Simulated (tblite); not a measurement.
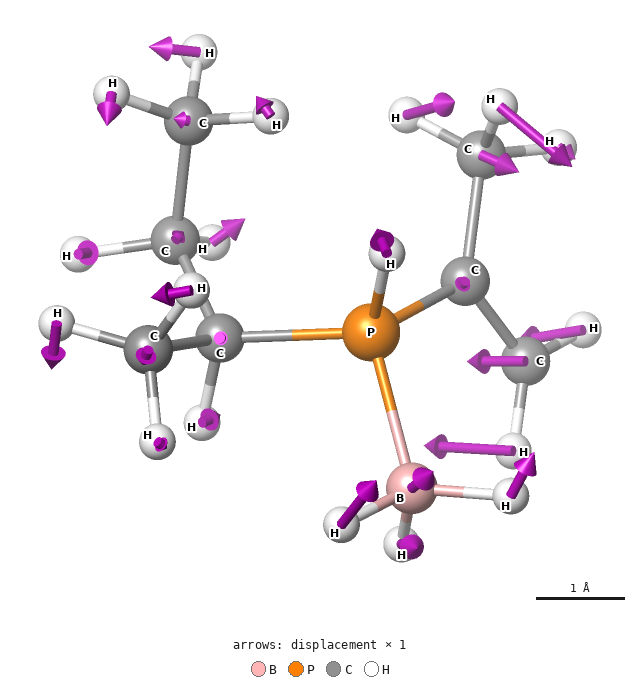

A relaxation of C₇H₁₈BP. The starting structure is drawn; purple arrows show the displacements, at their true length. The two geometries are superimposed by the best rigid fit.

Style: ball-and-stick. Shown at a tilt.

Method: tblite 0.8.0, GFN2-xTB geometry optimisation, gas phase. 

Atoms of which element are displaced furthest, and by how much?

Answer. Hydrogen: up to 1.24 Å, against 0.81 Å for carbon.

Describe the change and its energy.

Answer. The energy falls by 20.6 kcal/mol in 131 geometry steps. The largest move after the best rigid fit is that of an H atom, 1.24 Å. Largest moves by element: H 1.24 Å, C 0.81 Å, B 0.54 Å, P 0.07 Å. Among the contacts that change: C–P 1.784 → 1.856 Å, C–C 1.488 → 1.533 Å, H–P 1.435 → 1.395 Å, C–P 1.786 → 1.823 Å. Among the angles between lasting bonds that change: B–P–C 105.4° → 116.6°, C–P–C 114.2° → 103.8°, H–C–H 124.9° → 116.4°. Among other motions, groups turn about C–P by about 45°, C–C by about 30°.

Run time: the GFN2-xTB geometry optimisation behind this (27 atoms in its input) took 1.1 s of wall time on one thread of Arm Neoverse V2, with a peak memory of 0.18 GiB. The host was shared, so the time is rough.
